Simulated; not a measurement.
# Layer-resolved density of states of Y/Ni(100)

The density of states of Y/Ni(100), projected onto the atoms of each layer (PBE, 6 × 6 k-points in the plane). Symbols along the top name the layers, the dashed line is the Fermi level. The brightest or darkest 1 % of values share one colour.

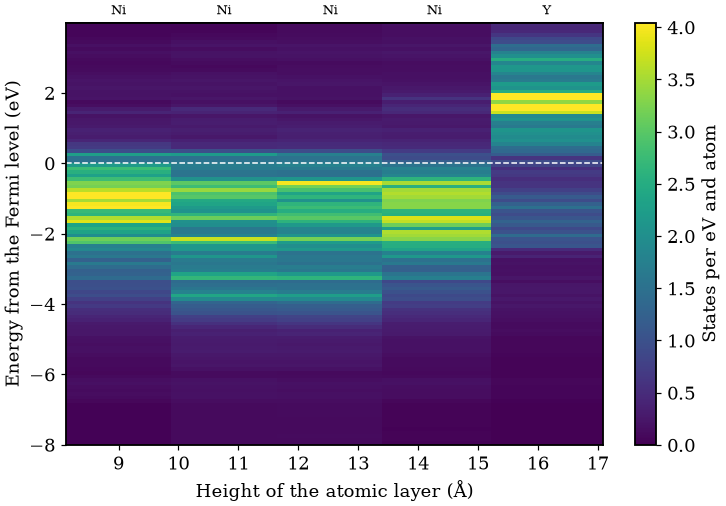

Within 1 eV of the Fermi level the Ni layer at 9.0 Å has the most states, 2.02 per eV and atom, and the Y layer at 16.2 Å (one atom a cell, where full layers have four) the fewest, 1.13. There is one Y atom to 24.8 Å² of surface. Y sits on the upper face alone, in hollows; whether it would rather sit elsewhere isn't told here. The lower face is bare.

Values given without a source come from calculations.

Measured cost: 17 min on 4 threads of Arm Neoverse V1, shared host (relaxation of atoms and DOS, PBE, spin-polarised, YNi16, 17 atoms, k-mesh 6×6×1, cutoff 420 eV).
